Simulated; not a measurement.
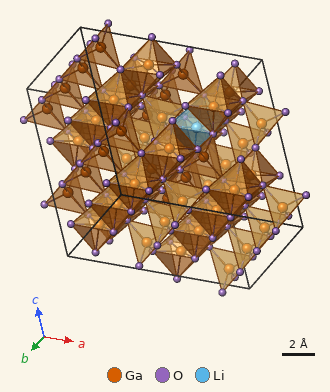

A defect cell of composition Ga$_{47}$O$_{72}$Li (cell charge −2), before the relaxation. A polyhedral model of the cell of the calculation, seen from a free direction.

Level of theory: DFT, HSE06, PAW, plane waves.

(plane-wave cutoff 420 eV; k-point mesh 1 × 1 × 1; mesh shifted by (0.25, 0.25, 0.25); no spin polarisation; atoms relaxed in a fixed cell; force threshold 0.03 eV/Å; at most 80 steps)

```
Ga O Li
1.0
    12.27748    0.00000    0.00088
     0.00000    9.14177    0.00000
    -2.75718    0.00000   11.28915
Ga O Li
47 72 1
Direct
  0.40938 0.16651 0.10194
  0.41031 0.17020 0.60285
  0.40954 0.49978 0.10192
  0.41015 0.49668 0.60279
  0.40882 0.83315 0.10144
  0.40949 0.83345 0.60245
  0.15959 0.16716 0.15770
  0.15691 0.16701 0.65721
  0.15964 0.49930 0.15756
  0.15684 0.49950 0.65723
  0.15952 0.83322 0.15750
  0.15730 0.83323 0.65713
  0.09094 0.00026 0.39756
  0.08958 0.00028 0.89816
  0.09063 0.33330 0.39749
  0.08833 0.33322 0.89719
  0.09096 0.66629 0.39750
  0.08963 0.66618 0.89815
  0.91088 0.99991 0.10179
  0.90777 0.00028 0.60199
  0.90972 0.33326 0.10229
  0.90384 0.33320 0.60500
  0.91085 0.66654 0.10178
  0.90767 0.66607 0.60195
  0.65840 0.00013 0.15711
  0.65857 0.00584 0.65681
  0.65836 0.33305 0.15746
  0.65841 0.66603 0.15701
  0.65844 0.66111 0.65697
  0.34222 0.00032 0.34335
  0.34013 0.00008 0.84212
  0.34377 0.33348 0.34478
  0.34130 0.33311 0.84184
  0.34224 0.66650 0.34322
  0.34022 0.66613 0.84209
  0.59331 0.16593 0.40261
  0.59099 0.16554 0.89540
  0.59345 0.50089 0.40271
  0.59108 0.50066 0.89534
  0.59096 0.83340 0.39999
  0.59021 0.83315 0.89584
  0.84081 0.16675 0.34311
  0.83717 0.16908 0.83967
  0.84081 0.49976 0.34305
  0.83717 0.49750 0.83953
  0.84206 0.83327 0.34090
  0.84033 0.83324 0.84146
  0.33338 0.16599 0.44457
  0.33312 0.16682 0.94526
  0.33323 0.50093 0.44452
  0.33316 0.49944 0.94528
  0.33387 0.83339 0.44498
  0.33198 0.83312 0.94496
  0.32687 0.16688 0.21820
  0.32486 0.16598 0.71891
  0.32690 0.49951 0.21813
  0.32485 0.50060 0.71894
  0.32654 0.83320 0.21812
  0.32517 0.83323 0.71816
  0.00420 0.16663 0.37103
  0.00358 0.16601 0.87474
  0.00418 0.49992 0.37107
  0.00360 0.50042 0.87495
  0.00515 0.83325 0.37068
  0.00487 0.83319 0.87355
  0.16575 0.00005 0.05529
  0.16469 0.00008 0.55476
  0.16524 0.33316 0.05450
  0.16531 0.33329 0.55456
  0.16578 0.66640 0.05528
  0.16461 0.66639 0.55474
  0.83828 0.99840 0.44333
  0.83806 0.99917 0.94605
  0.83694 0.33333 0.44477
  0.83240 0.33323 0.94787
  0.83826 0.66815 0.44328
  0.83787 0.66722 0.94610
  0.17386 0.00014 0.28152
  0.17190 0.99992 0.78125
  0.17407 0.33332 0.28169
  0.17180 0.33327 0.78119
  0.17386 0.66654 0.28147
  0.17186 0.66654 0.78122
  0.82706 0.99971 0.21735
  0.82965 0.99705 0.72017
  0.82700 0.33324 0.21862
  0.83436 0.33316 0.72733
  0.82702 0.66676 0.21730
  0.82973 0.66941 0.72028
  0.49537 0.99951 0.12719
  0.49405 0.00074 0.62737
  0.49551 0.33309 0.12766
  0.49375 0.33352 0.62581
  0.49541 0.66686 0.12748
  0.49399 0.66609 0.62761
  0.50309 0.99989 0.36954
  0.50156 0.99913 0.87359
  0.50533 0.33345 0.37107
  0.50350 0.33313 0.87367
  0.50311 0.66684 0.36979
  0.50165 0.66711 0.87392
  0.66286 0.16637 0.05470
  0.67531 0.15620 0.55173
  0.66273 0.49977 0.05470
  0.67543 0.51081 0.55183
  0.66350 0.83314 0.05448
  0.66373 0.83339 0.55665
  0.67313 0.16651 0.28101
  0.67504 0.15325 0.78590
  0.67312 0.50016 0.28101
  0.67501 0.51304 0.78580
  0.67319 0.83338 0.28169
  0.67292 0.83312 0.78157
  0.99741 0.16703 0.12982
  0.99482 0.16725 0.62578
  0.99747 0.49948 0.12990
  0.99478 0.49918 0.62590
  0.99793 0.83323 0.13025
  0.99567 0.83318 0.62636
  0.65987 0.33351 0.65289
```

Question: Predict the outcome.

Answer: The largest moves, 0.043 Å, are those of O103 and O105. O105 goes along [−3 1 −1]. By element the largest moves are O 0.043 Å, Li 0.025 Å, Ga 0.017 Å. The lattice vectors keep their values. Among the contacts that change: O111–Li120 2.231 → 2.273 Å, O109–Li120 2.237 → 2.274 Å, O87–Li120 2.112 → 2.141 Å, Ga2–O93 1.794 → 1.786 Å. After 4 geometry steps the energy has fallen by 79.9 meV per cell of the calculation. Largest force component: 0.31 eV/Å at the start, 0.025 eV/Å at the end. The run took 2.4 min on 1 × NVIDIA GB300 Max-Q with 8 threads of Arm Neoverse-V2, peak memory 6.2 GiB.

Limits of the set-up: the cell is charged, on a uniform background, and energies carry no finite-size correction.
